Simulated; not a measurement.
**Single-point calculation of B₂P**

- system: B₂P (6 atoms in the cell)
- method: DFT PBE, scalar-relativistic, plane waves, PAW, no spin polarisation

The structure was built on a prototype by a generator; it need not be a known phase. It belongs to a series of runs on one base structure; here: anti-CaCl2 type (Pnnm, No. 58); cell x1. Figures and captions count atoms from 1; the log counts them from 0 in places.

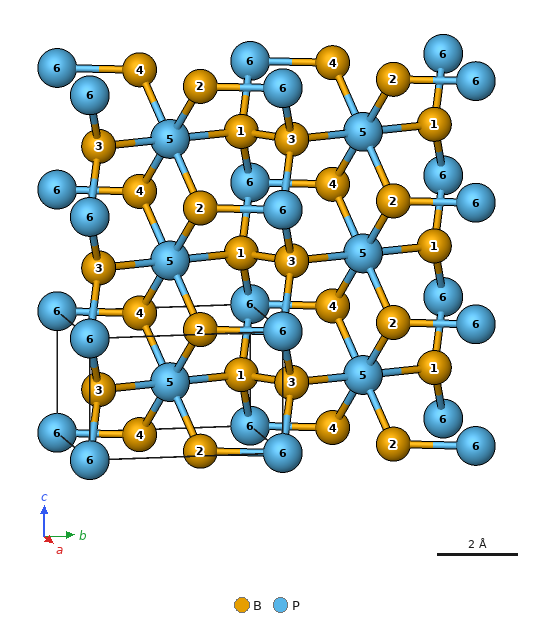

Figure 1. The input geometry (ball-and-stick view of the cell of the calculation, set on other vectors, repeated 1 × 2 × 3, seen slightly off an axis; atoms are numbered from 1 in the order of the input).

**Input file**
```yaml
crystal:
  lattice:
    - [0.0, 0.0, 3.0929666855]
    - [3.980786438, 0.0, 0.0]
    - [0.0, 4.9375592171, 0.0]
  atoms:
    - { symbol: B, position: [0.5, 0.3303671939, 0.8980277712] }
    - { symbol: B, position: [0.0, 0.8303671939, 0.6019722288] }
    - { symbol: B, position: [0.5, 0.6696328061, 0.1019722288] }
    - { symbol: B, position: [0.0, 0.1696328061, 0.3980277712] }
    - { symbol: P, position: [0.5, 0.5, 0.5] }
    - { symbol: P, position: [0.0, 0.0, 0.0] }
basis:
  ecutwfc: 420
kpoints:
  mp_grid: { grid: [8, 6, 6] }
hamiltonian:
  xc: pbe
scf:
  occupations: { method: gaussian, width: 0.1 }
output:
  forces: true
  stress: true
  eigenvalues: true
```

Run on 1 thread of Arm Neoverse V1, 24 GiB of memory available, shared host.

Command:
```bash
dft run input.yaml --threads 1 --pin off --max-ram 2560MiB --backend cpu --events-out ev --progress --plain --runs-dir out
```

**What the program printed**
```
Engine: dft, aarch64-unknown-linux-gnu
Pseudopotentials: kind: paw
Pseudopotential: B, paw, valence charge 3, recommended cutoff 420 eV (normal), B.paw
Pseudopotential: P, paw, valence charge 5, recommended cutoff 420 eV (normal), P.paw
Functional definition: PBE
  parameter kappa = 0.804
  parameter beta = 0.06672455060314922
  exchange = pbe_x(kappa = kappa, mu = beta*pi^2/3)
  correlation = pbe_c(beta = beta)
Crystal: 6 atoms, lattice volume = 60.793 Å³
Basis set: ecut = 420 eV, 1199 PW (Γ), exchange–correlation on 48×54×72 points (8 copies of the dense FFT grid, shifted against one another)
Bands: 17, of which v1, the nominal top of the filled ones, is band 11 counted from 1 (10 counted from 0)
Symmetry: 8 space group operations
Space group: Pnnm (ITA 58), of the structure as read, at distance tolerance 3.9e-5 Å
k-points: 80 of 288
Non-local potential: B, projectors of the file, l = 0: 2, l = 1: 2, l = 2: 1
Non-local potential: P, projectors of the file, l = 0: 2, l = 1: 2, l = 2: 2
PAW form: soft (Blöchl's): semilocal exchange-correlation on the pseudo side does not see the compensation charge
PAW one-centre angular grid: B, 110 points (default); XC on 64 Gauss nodes
PAW one-centre angular grid: P, 110 points (default); XC on 64 Gauss nodes
Initial density: superposition of atomic densities (neutral atoms: chi_scale 0, normalization atom), corrected by the library's trained network
Initial wavefunctions: pseudopotential atomic-orbital guess
Functional: x = pbe(κ = 0.804, μ = 0.2195149727645171), c = pbe(β = 0.06672455060314922)
SCF iter   1: F=—  HF=-2130.872255 eV  |F-HF|=—  |Δ(HF+E_count)|=         —  Δρ=7.26e-3  dr2=3.82e-2  ethr=1.77e-3  ⟨swp⟩=6.3  Hψ=8522  notcnv=0  defer=3
preconditioner: auto → Kerker (q_TF=auto, 2.303 Å⁻¹)  [metal: Δε(μ)=0.006 eV  Ē_g=9.644 eV  σ=0.100 eV  W_gap=0.03  n_scr=10 (ndim 8)  ℏωp=22.3 eV  f_vac=0.000  D(μ)=2.80/eV (n_scr^D=28)]
SCF iter   2: F=—  HF=-2130.864179 eV  |F-HF|=—  |Δ(HF+E_count)|=   8.08e-3  Δρ=4.11e-3  dr2=1.26e-2  ethr=1.73e-4  ⟨swp⟩=1.0  Hψ=2001  notcnv=0  defer=4
SCF iter   3: F=—  HF=-2130.860158 eV  |F-HF|=—  |Δ(HF+E_count)|=   4.02e-3  Δρ=4.34e-4  dr2=8.33e-5  ethr=5.71e-5  ⟨swp⟩=2.5  Hψ=1973  notcnv=0  defer=4
SCF iter   4: F=—  HF=-2130.860190 eV  |F-HF|=—  |Δ(HF+E_count)|=   3.19e-5  Δρ=1.56e-4  dr2=1.37e-5  ethr=3.79e-7  ⟨swp⟩=1.9  Hψ=1692  notcnv=0  defer=4
SCF iter   5: F=—  HF=-2130.860195 eV  |F-HF|=—  |Δ(HF+E_count)|=   4.74e-6  Δρ=2.23e-5  dr2=2.37e-7  ethr=6.24e-8  ⟨swp⟩=2.1  Hψ=2152  notcnv=0  defer=4
SCF iter   6: F=-2130.860195 eV  HF=-2130.860195 eV  |F-HF|=6.66e-9  |Δ(HF+E_count)|=   1.85e-7  Δρ=4.00e-6  dr2=9.14e-9  ethr=4.55e-10  ⟨swp⟩=8.6  Hψ=7014  notcnv=0
SCF 1 converged in 6 iterations: F = -2130.860195 eV  dr2 = 9.14e-9
  greatest PAW one-centre occupation: 0.764 electrons in one spin orbital (limit 2), on the P atom at site 5 (counted from 0), in its partial waves of l = 0
```

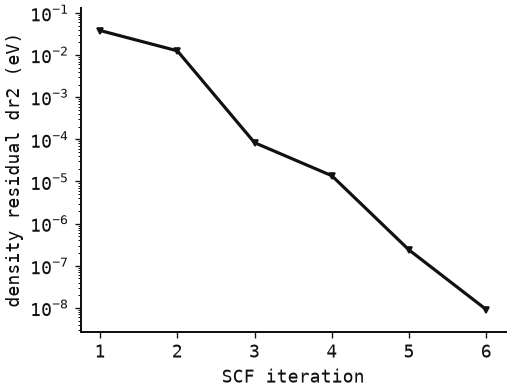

Figure 2. Convergence of the self-consistent field: density residual dr2 against the SCF iteration. The residual falls at every step.

```
SCF converged after 6 iterations
Free energy (F): -2130.860195 eV
Harris-Foulkes:  -2130.860195 eV  (|F-HF|=6.66e-9)
Internal energy: -2130.845937 eV  (E = F + TS)
E sigma→0 (E₀):  -2130.853066 eV
Entropy (-TS):   -0.014258 eV (-2.376 meV/atom)
Fermi energy:    9.616212 eV
--- Per-component energies (eV) ---
  E_band       = 72.537644
  E_kinetic    = 327.782392
  E_local      = -132.499341  (includes V_loc(G=0)·N_el)
  E_nonlocal   = 117.710349
  E_hartree    = 28.948506
  E_xc         = -250.530063
  E_vxc        = -273.000379  (∫ρ·V_xc dr)
  E_paw        = -1452.586531  (= ΣΔE_a)
  E_vpaw       = -25.352288  (= ΣTr[D̂ρ^β])
  E_aug_tail   = -0.000003  (compensation charges beyond the density's cutoff)
  E_ewald      = -769.671246
  E_smearing   = -0.014258  (= −TS)
  E_closure    = -0.000000  (closes the sum)
  Σ components = -2130.860195   (vs F -2130.860195, Δ=0.00e0)
--- Forces (eV/Å), atoms counted from 1 ---
  atom   1  B      0.04174791     0.03490026     0.00000000
  atom   2  B      0.04174791    -0.03490026    -0.00000000
  atom   3  B     -0.04174791    -0.03490026     0.00000000
  atom   4  B     -0.04174791     0.03490026     0.00000000
  atom   5  P      0.00000000     0.00000000     0.00000000
  atom   6  P      0.00000000     0.00000000     0.00000000
  max |Σ_I F_I| component: 1.39e-17 eV/Å
--- Stress (GPa, compression-positive) ---
       -0.178025      -0.000000      -0.000000
       -0.000000       0.330176      -0.000000
       -0.000000      -0.000000       0.288581
  P = ⅓ Tr σ = 0.1469 GPa (1.469 kbar)
--- Band table (eV; the first three rows and the last of 80) ---
  k-point 0: bands = ["-6.0884", "-2.4207", "0.5317", "2.3841", "2.5372", "5.9131", "5.9176", "5.9481", "6.5572", "8.2212", "8.9964", "11.6343", "12.3665", "12.7771", "13.1557", "15.2785", "15.7591"]
  k-point 1: bands = ["-5.9505", "-2.9911", "1.0955", "2.6608", "2.7793", "4.8902", "5.4067", "6.0442", "7.5579", "8.6136", "8.7782", "10.7859", "12.6199", "13.0946", "13.2270", "15.0095", "15.3492"]
  k-point 2: bands = ["-5.5406", "-3.9807", "1.9255", "3.0108", "3.7681", "4.0725", "4.5092", "6.4303", "7.7483", "7.8286", "9.6207", "9.8307", "13.3191", "13.4096", "13.5377", "14.2607", "15.6685"]
  k-point 79: bands = ["-1.5486", "-1.5486", "1.0436", "1.0436", "1.0765", "1.0765", "2.8246", "2.8246", "7.9007", "7.9007", "10.3030", "10.3030", "11.1669", "11.1669", "15.1198", "15.1198", "16.1295"]
```

**Summary**

```tsv
quantity	value
outcome	converged
space group (tolerance 0.01 Å)	Pnnm (58)
electrons treated	22
free energy	−2130.8602 eV
Fermi energy	9.616 eV
gap on the k-point mesh	none (metallic)
pressure	0.15 GPa
largest force (length of the vector)	0.054 eV/Å
wall time	4.8 s
peak memory	0.34 GiB
```
